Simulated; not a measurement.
# Single-point calculation of SiC

The run: single-point calculation of SiC (Pmma, 4 atoms in the cell). Method and program: DFT, PBE, plane waves, PAW, no spin polarisation.

The structure was built on a prototype by a generator. The geometry comes from this level: r2SCAN. It belongs to a series of runs on one base structure; here: drawn settings.

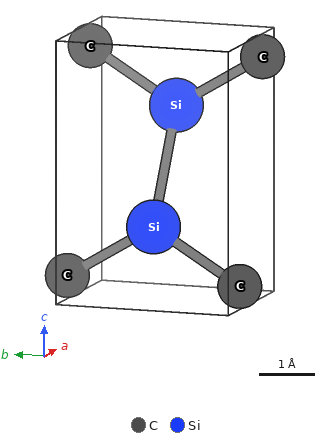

*The structure as given in the input (ball-and-stick view of the cell of the calculation, seen at an oblique angle). An atom can appear more than once, as a periodic image.*

## Key numbers

| quantity | value |
| --- | --- |
| outcome | converged |
| space group (tolerance 0.01 Å) | Pmma (51) |
| electrons treated | 16 |
| free energy | −1771.2272 eV |
| Fermi energy | 11.314 eV |
| band gap | none (metallic) |
| hardware | 4 threads of Arm Neoverse V2, 24 GiB of memory available, shared host |
| wall time | 4.5 s (CPU time 16 s) |
| peak memory | 0.43 GiB |

## Remarks

Settings chosen away from the usual ones: drawn settings. The program warns: the optical spectrum is taken on partly filled bands.

## The input
```yaml
crystal:
  lattice:
    - [2.5765146029, 0.0, 0.0]
    - [0.0, 3.3574656509, 0.0]
    - [0.0, 0.0, 4.9411647698]
  atoms:
    - { symbol: C, position: [0.75, 0.0, 0.9125510293] }
    - { symbol: C, position: [0.25, 0.0, 0.0874489707] }
    - { symbol: Si, position: [0.25, 0.5, 0.2924326179] }
    - { symbol: Si, position: [0.75, 0.5, 0.7075673821] }
kpoints:
  mp_grid: { grid: [8, 8, 6] }
hamiltonian:
  xc: pbe
scf:
  occupations: { method: fermi_dirac, width: 0.02 }
output:
  optics:
    e_range: [0.5, 30]
    de: 0.05
    sigma: 0.25
    scissors: 0
    scheme: gaussian
    drude_damping: 0.02
    bands: { spectra_wanted_up_to: 30 }
    kdotp_interpolation: "off"
```

Launched with:
```bash
dft run input.yaml --threads 4 --pin off --max-ram 3686MiB --backend cpu --events-out ev --progress --plain --runs-dir out
```

## What the program printed
```
Engine: dft, aarch64-unknown-linux-gnu
Pseudopotentials: kind: paw
Pseudopotential: C, paw, valence charge 4, recommended cutoff 420 eV (normal), C.paw
Pseudopotential: Si, paw, valence charge 4, recommended cutoff 420 eV (normal), Si.paw
Functional definition: PBE
  parameter kappa = 0.804
  parameter beta = 0.06672455060314922
  exchange = pbe_x(kappa = kappa, mu = beta*pi^2/3)
  correlation = pbe_c(beta = beta)
Crystal: 4 atoms, lattice volume = 42.744 Å³
Basis set: ecut = 420 eV, 823 PW (Γ)
Bands: 12, of which v1, the nominal top of the filled ones, is band 8 counted from 1 (7 counted from 0)
Symmetry: 8 space group operations
Space group: Pmma (ITA 51), of the structure as read, at distance tolerance 3.5e-5 Å
k-points: 100 of 384
Non-local potential: C, projectors of the file, l = 0: 2, l = 1: 2, l = 2: 1
Non-local potential: Si, projectors of the file, l = 0: 2, l = 1: 2, l = 2: 2
PAW form: soft (Blöchl's): semilocal exchange-correlation on the pseudo side does not see the compensation charge
PAW one-centre angular grid: C, 110 points (default); XC on 64 Gauss nodes
PAW one-centre angular grid: Si, 110 points (default); XC on 64 Gauss nodes
Initial density: superposition of atomic densities (neutral atoms: chi_scale 0, normalization atom), corrected by the library's trained network
Initial wavefunctions: pseudopotential atomic-orbital guess
Functional: x = pbe(κ = 0.804, μ = 0.2195149727645171), c = pbe(β = 0.06672455060314922)
SCF iter   1: F=—  HF=-1771.231871 eV  |F-HF|=—  |Δ(HF+E_count)|=         —  Δρ=5.95e-3  dr2=2.43e-2  ethr=1.77e-3  ⟨swp⟩=6.3  Hψ=8401  notcnv=0
preconditioner: auto → none  [metal: Δε(μ)=0.028 eV  Ē_g=10.890 eV  σ=0.020 eV  W_gap=0.33  n_scr=8 (ndim 8)  ℏωp=22.7 eV  f_vac=0.000  D(μ)=1.90/eV (n_scr^D=16)  sad-step TF]
SCF iter   2: F=—  HF=-1771.229141 eV  |F-HF|=—  |Δ(HF+E_count)|=   2.73e-3  Δρ=3.67e-3  dr2=1.02e-2  ethr=1.52e-4  ⟨swp⟩=1.1  Hψ=2018  notcnv=0  defer=4
SCF iter   3: F=—  HF=-1771.227154 eV  |F-HF|=—  |Δ(HF+E_count)|=   1.99e-3  Δρ=4.30e-4  dr2=4.85e-5  ethr=6.39e-5  ⟨swp⟩=2.5  Hψ=2256  notcnv=0  defer=10
SCF iter   4: F=—  HF=-1771.227175 eV  |F-HF|=—  |Δ(HF+E_count)|=   2.14e-5  Δρ=1.08e-4  dr2=3.89e-6  ethr=3.03e-7  ⟨swp⟩=2.3  Hψ=1922  notcnv=0  defer=10
SCF iter   5: F=—  HF=-1771.227178 eV  |F-HF|=—  |Δ(HF+E_count)|=   2.54e-6  Δρ=3.61e-5  dr2=1.72e-6  ethr=2.43e-8  ⟨swp⟩=2.2  Hψ=1822  notcnv=0  defer=10
SCF iter   6: F=—  HF=-1771.227178 eV  |F-HF|=—  |Δ(HF+E_count)|=   1.13e-7  Δρ=5.56e-6  dr2=1.97e-8  ethr=1.07e-8  ⟨swp⟩=2.2  Hψ=1593  notcnv=0  defer=10
SCF iter   7: F=—  HF=-1771.227178 eV  |F-HF|=—  |Δ(HF+E_count)|=  6.64e-10  Δρ=9.09e-7  dr2=6.46e-10  ethr=1.23e-10  ⟨swp⟩=2.1  Hψ=1769  notcnv=0  defer=10
SCF iter   8: F=—  HF=-1771.227178 eV  |F-HF|=—  |Δ(HF+E_count)|=  4.62e-11  Δρ=2.40e-7  dr2=2.70e-11  ethr=4.04e-12  ⟨swp⟩=2.5  Hψ=1985  notcnv=0  defer=10
SCF iter   9: F=-1771.227178 eV  HF=-1771.227178 eV  |F-HF|=4.55e-13  |Δ(HF+E_count)|=  3.64e-12  Δρ=2.25e-8  dr2=3.71e-13  ethr=1.00e-12  ⟨swp⟩=2.7  Hψ=2612  notcnv=0
SCF 1 converged in 9 iterations: F = -1771.227178 eV  dr2 = 3.71e-13
  greatest PAW one-centre occupation: 0.648 electrons in one spin orbital (limit 2), on the C atom at site 1 (counted from 0), in its partial waves of l = 0
```

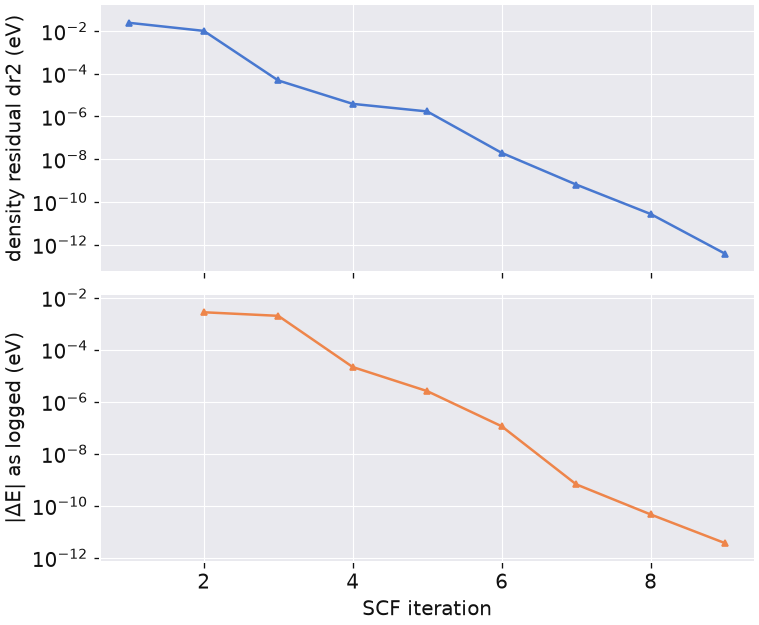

*Convergence of the self-consistent field: density residual dr2 and size of the energy change against the SCF iteration.*

The residual falls at every step.

```
NSCF: frozen V_eff on 100 k-points
SCF converged after 9 iterations
Free energy (F): -1771.227178 eV
Harris-Foulkes:  -1771.227178 eV  (|F-HF|=4.55e-13)
Internal energy: -1771.224676 eV  (E = F + TS)
E sigma→0 (E₀):  -1771.225927 eV
Entropy (-TS):   -0.002502 eV (-0.625 meV/atom)
Fermi energy:    11.314307 eV
--- Per-component energies (eV) ---
  E_band       = 52.385455
  E_kinetic    = 264.836666
  E_local      = -278.060104  (includes V_loc(G=0)·N_el)
  E_nonlocal   = 104.283463
  E_hartree    = 97.294916
  E_xc         = -208.888444
  E_vxc        = -215.964924  (∫ρ·V_xc dr)
  E_paw        = -1223.200284  (= ΣΔE_a)
  E_vpaw       = -17.299501  (= ΣTr[D̂ρ^β])
  E_aug_tail   = 0.000028  (compensation charges beyond the density's cutoff)
  E_ewald      = -527.490916
  E_smearing   = -0.002502  (= −TS)
  E_closure    = -0.000000  (closes the sum)
  Σ components = -1771.227178   (vs F -1771.227178, Δ=0.00e0)
--- Band table (eV; the first three rows and the last of 100) ---
  k-point 0: bands = ["-7.3617", "-0.4896", "-0.4547", "3.6701", "6.5082", "8.3070", "9.6346", "9.7267", "10.7854", "12.7721", "15.7444", "18.0310"]
  k-point 1: bands = ["-7.3107", "-1.7123", "1.0334", "3.7086", "6.5126", "7.6189", "9.2510", "9.5665", "11.6349", "13.4214", "15.6275", "17.2160"]
  k-point 2: bands = ["-7.2000", "-2.5629", "2.7012", "3.7902", "6.1260", "6.5207", "8.6793", "9.8115", "12.6332", "14.7142", "15.1439", "16.4895"]
  k-point 99: bands = ["-1.9561", "-1.9561", "3.4578", "3.4578", "4.8047", "4.8047", "4.9476", "4.9476", "13.7296", "13.7296", "14.6063", "14.6063"]
```

## File optics_head.txt
```
# E[eV]	eps2_interband_xx	eps2_interband_yy	eps2_interband_zz	eps2_interband_xy	eps2_interband_xz	eps2_interband_yz	eps1_interband_xx	eps1_interband_yy	eps1_interband_zz	eps1_interband_xy	eps1_interband_xz	eps1_interband_yz	eps2_xx	eps2_yy	eps2_zz	eps2_xy	eps2_xz	eps2_yz	eps1_xx	eps1_yy	eps1_zz	eps1
# format = dft-optics/6
# intraband_term = drude
# n_periodic_directions = 3
# eps1_interband_at_0(xx yy zz xy xz yz) = 16.829048 14.430008 236.981604 -0.000000 -0.000000 0.000000
# eps1_interband_at_0_completed(xx yy zz) = 16.841776 14.442598 236.994670
# k_sum = mesh_points (output.optics.kdotp_interpolation: off)
# f_sum_interband_n_eff(xx yy zz) = 12.468168 12.761519 13.344911
# f_sum_interband_n_eff_momentum_only(xx yy zz) = 14.541088 14.500354 15.509651
# fermi_ev = 11.314307
# fermi_mp_grid = 8 8 6
# fermi_mp_shift = 0 0 0
# occupation_method = fermi_dirac
# smearing_width_ev = 2e-2
# intraband_participation_number = 21.839937 of 384 mesh points
# intraband_mesh_spread = 4.867769
# drude_damping_ev = 2e-2
# drude_plasma_energy_squared_ev2(xx yy zz xy xz yz) = 79.976730 26.880106 89.454239 -0.000000 0.000000 0.000000
# drude_plasma_energy_ev(xx yy zz) = 8.942971 5.184603 9.458025
# intraband_mesh_error_estimate(xx yy zz lowest highest) = +1.215795 -0.188366 +1.328004 -0.188366 +1.328004
# f_sum_intraband_n_eff(xx yy zz) = 2.479263 0.833278 2.773064
# unresolved_interband_energy_squared_ev2(xx yy zz xy xz yz) = 0.000000 0.000000 -0.000000 0.000000 0.000000 -0.000000
# f_sum_unresolved_interband_n_eff(xx yy zz) = 0.000000 0.000000 -0.000000
# f_sum_n_eff(xx yy zz) = 14.947431 13.594797 16.117975 of n_electrons = 16.000000
# loss_f_sum_n_eff(xx yy zz) = 14.946797 13.594586 16.117258
# perfect_screening_sum(xx yy zz) = 0.999998 0.999999 0.999997
# perfect_screening_sum_on_rows(xx yy zz) = 0.999998 1.008737 0.999997
# perfect_screening_limit(xx yy zz) = 1.000000 1.000000 1.000000
# the maxima of the summed bands' own loss function (the loss_summed_bands columns) are measured between the rows too: peak_sampling_summed_bands says what part of their heights the rows count for, and missed_extrema_summed_bands lists those of which they count for under four fifths, the half width
# peak_sampling_summed_bands_xx(least_part_sampled least_sampled_at_ev n_extrema n_missed) = 9.960333e-1 2.391702627125743 26 0
# peak_sampling_summed_bands_yy(least_part_sampled least_sampled_at_ev n_extrema n_missed) = 9.917737e-1 1.2016148469593957 29 0
# peak_sampling_summed_bands_zz(least_part_sampled least_sampled_at_ev n_extrema n_missed) = 9.957038e-1 0.6252331239501228 25 0
# peak_sampling_completed and missed_extrema_completed say the same of the loss function that is bounded in the bands left out (the loss_completed columns), of its maxima between two points that are bounded alone
# peak_sampling_completed_xx(least_part_sampled least_sampled_at_ev n_extrema n_missed) = 9.957884e-1 2.391446427365019 26 0
# peak_sampling_completed_yy(least_part_sampled least_sampled_at_ev n_extrema n_missed) = 9.943585e-1 1.20133459043496 29 0
# peak_sampling_completed_zz(least_part_sampled least_sampled_at_ev n_extrema n_missed) = 9.957104e-1 0.625251823970395 26 0
# n_bands = 41
# n_bands_set_by = photon_energy
# the loss_summed_bands columns' heights are not shown to be converged in n_bands (drawn for output.optics.bands)
# valid_up_to_ev = 32.544582
# evaluated_top_ev = 56.050000
# all_electron_strengths = true
# band_completion = completed
# the eps1, eps2 and loss_summed_bands columns, and eps_inf_summed_bands or eps1_interband_at_0, are the summed bands' own on every row. eps_inf is eps_inf_completed where that is given along all three axes. loss_summed_bands is the loss function of that eps1 and eps2 (beside carriers the total's).
# response = whole
# tolerance = 0.01
# method = lanczos_chains
# lanczos_steps = 7
# chains_run = together
# ended_by = wanted_rows_settled
# boundable_up_to_ev = 32.361163
# wanted_up_to_ev = 30.000000
# the run works to bound the rows up to wanted_up_to_ev and no higher ones, so that a peak of the completed columns over that energy may read nan with no warning: a higher spectra_wanted_up_to under output.optics.bands (a deck at auto types it in the place of auto) has the run work for it too
# bound_at_0(xx yy zz) = bounded bounded bounded
# rows_by_bound_xx(bounded bounds_too_wide limited_by_band_error limited_by_mesh_spread above_boundable_range not_finite) = 591 0 0 0 0 0
# rows_by_bound_yy(bounded bounds_too_wide limited_by_band_error limited_by_mesh_spread above_boundable_range not_finite) = 591 0 0 0 0 0
# rows_by_bound_zz(bounded bounds_too_wide limited_by_band_error limited_by_mesh_spread above_boundable_range not_finite) = 591 0 0 0 0 0
# bounded_ranges_ev_xx = 0.500000-30.000000
# bounded_ranges_ev_yy = 0.500000-30.000000
# bounded_ranges_ev_zz = 0.500000-30.000000
```
